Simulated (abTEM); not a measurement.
# GaPt₃ along [001]: contrast against defocus

GaPt₃ (space group Pm3̄m, No. 221); a = 3.943 Å. Simulated picture (abTEM, multislice) for a parallel beam of 300 keV electrons through 12 Å of crystal, with a spherical aberration of −8.0 µm and a 35 mrad aperture. Underfocus counts as positive. On the right, the intensity at the marked columns in five pictures at separate settings of the focus.

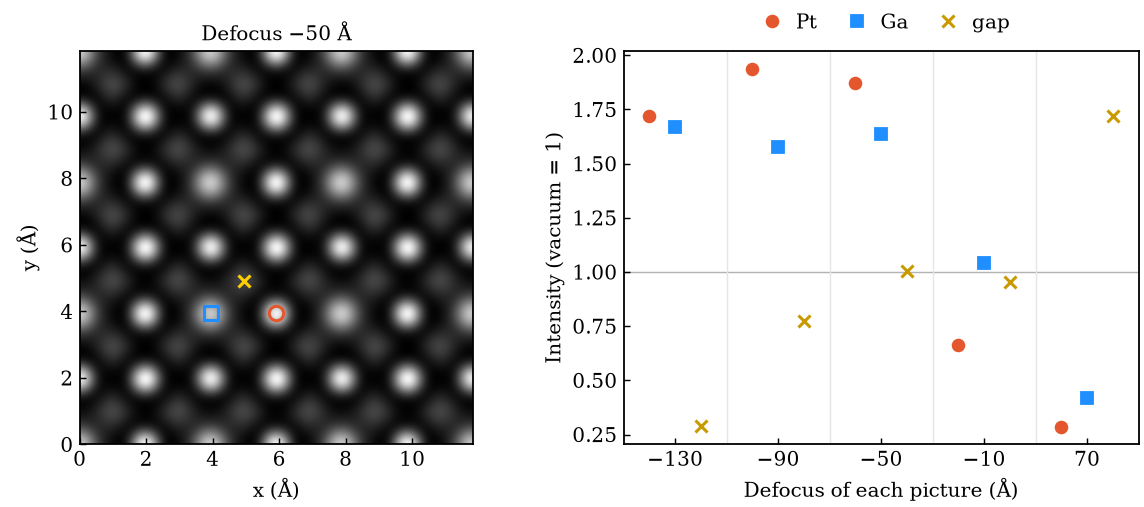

The Pt column is dark at a defocus of 70 Å (0.29 of the vacuum level) and bright at −90 Å (1.94). Whether atoms look dark or bright is a matter of focus, which is why such pictures are read beside a simulation. In the picture shown, the darkest of these places is the gap between the columns (1.00) and the brightest the Pt column (1.87). Whether GaPt₃ takes this structure at room conditions isn't tested here.

Run time: 6.4 s on 1 thread of Arm Neoverse N1, shared host (abTEM, HRTEM image, GaPt3).
